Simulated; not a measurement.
**NiRu2: a trial structure relaxed**

Where does NiRu2 go from the start given, cubic Laves (C15) type (Fd-3m, No. 227)?

Computed with an electronic-structure code (DFT PBE, scalar-relativistic, plane waves, PAW, unless a step's input says otherwise).

### 1 The system as given

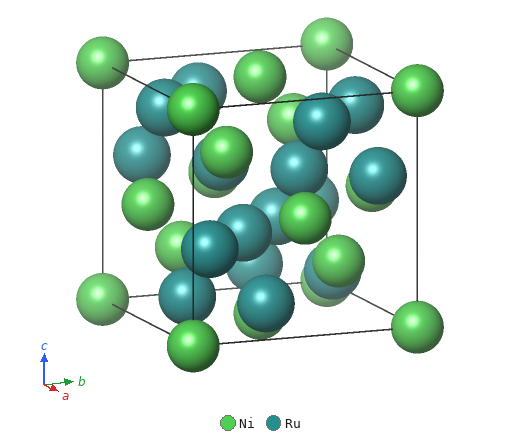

The starting structure, seen slightly off an axis (nickel green, ruthenium teal). Atoms on the faces are drawn again on the opposite ones. The cell drawn here is the conventional one.

Coordinates:

```
CELL_PARAMETERS angstrom
0.00000 3.30111 3.30111
3.30111 0.00000 3.30111
3.30111 3.30111 0.00000
ATOMIC_POSITIONS crystal
Ni 0.00000 0.00000 0.00000
Ni 0.25000 0.25000 0.25000
Ru 0.62500 0.62500 0.62500
Ru 0.12500 0.62500 0.62500
Ru 0.62500 0.62500 0.12500
Ru 0.62500 0.12500 0.62500
```

### 2 A first look at the start

The input, input.yaml:

```yaml
crystal:
  lattice:
    - [0.0, 3.3011051372, 3.3011051372]
    - [3.3011051372, 0.0, 3.3011051372]
    - [3.3011051372, 3.3011051372, 0.0]
  atoms:
    - { symbol: Ni, position: [0.0, 0.0, 0.0], spin: 2.0 }
    - { symbol: Ni, position: [0.25, 0.25, 0.25], spin: 2.0 }
    - { symbol: Ru, position: [0.625, 0.625, 0.625] }
    - { symbol: Ru, position: [0.125, 0.625, 0.625] }
    - { symbol: Ru, position: [0.625, 0.625, 0.125] }
    - { symbol: Ru, position: [0.625, 0.125, 0.625] }
basis:
  ecutwfc: 420
kpoints:
  mp_grid: { grid: [6, 6, 6] }
hamiltonian:
  xc: pbe
scf:
  occupations: { method: gaussian, width: 0.1 }
  lower_state_search: "off"
output:
  forces: true
  stress: true
  eigenvalues: true
  populations: true
magnetization:
  spin_polarized: true
```

On the command line:

```console
$ dft run input.yaml --threads 1 --pin off --max-ram 2560MiB --backend cpu --events-out ev --progress --plain --runs-dir out
```

Standard output, cut to the lines that bear on the results:

```text
Warning: RAYON_NUM_THREADS=1 ignored (pool sized by the plan → 1); use --threads N
[...]
Pseudopotentials: kind: paw
Pseudopotential: Ni, paw, valence charge 18, recommended cutoff 420 eV (normal), Ni.paw
Pseudopotential: Ru, paw, valence charge 16, recommended cutoff 420 eV (normal), Ru.paw
Functional definition: PBE
[...]
Crystal: 6 atoms, lattice volume = 71.946 Å³
Basis set: ecut = 420 eV, 1411 PW (Γ), exchange–correlation on 64×64×64 points (8 copies of the dense FFT grid, shifted against one another)
Bands: 63, of which v1, the nominal top of the filled ones, is band 50 counted from 1 (49 counted from 0)
Symmetry: 48 space group operations
Space group: Fd-3m (ITA 227), of the structure as read, at distance tolerance 4.2e-5 Å
[...]
  atom   3  Ru     0.00000000    -0.00000000    -0.00000000
  atom   4  Ru     0.00000000     0.00000000     0.00000000
  atom   5  Ru     0.00000000     0.00000000     0.00000000
  atom   6  Ru     0.00000000    -0.00000000    -0.00000000
[...]
--- Stress (GPa, compression-positive) ---
       64.550297       0.000000       0.000000
       -0.000000      64.550297      -0.000000
       -0.000000      -0.000000      64.550297
  P = ⅓ Tr σ = 64.5503 GPa (645.503 kbar)
--- Band table (eV; the first three rows and the last of 32) ---
[...]
--- Löwdin populations: 6 sites ---
  site symbol       q [e]    m [muB]
     0     Ni     17.5438     0.3310
     1     Ni     17.5438     0.3310
     2     Ru     16.0649     0.3235
     3     Ru     16.0649     0.3235
     4     Ru     16.0649     0.3235
     5     Ru     16.0649     0.3235
  spilling = 0.006530 (of n_electrons = 100.000000)
```

Wall time 8.9 s (1 thread of Intel Xeon 6975P-C (Granite Rapids), shared host); peak memory 0.47 GiB.

Per atom:

| atom | moment in the atom's sphere (μB) | Löwdin electrons |
| --- | --- | --- |
| Ni1 | 0.35 | 17.54 |
| Ni2 | 0.35 | 17.54 |
| Ru3 | 0.28 | 16.06 |
| Ru4 | 0.28 | 16.06 |
| Ru5 | 0.28 | 16.06 |
| Ru6 | 0.28 | 16.06 |

The Löwdin counts miss 0.65 of the 100 electrons, which the atomic orbitals do not span, so they are no charges.

From the probe: pressure 64.6 GPa, largest force 0.00 eV/Å, gap on this mesh none (metal). With stress or forces this large, a rough relaxation on a coarse mesh goes ahead of the careful one.

(Part 1 of 3 ends here.)
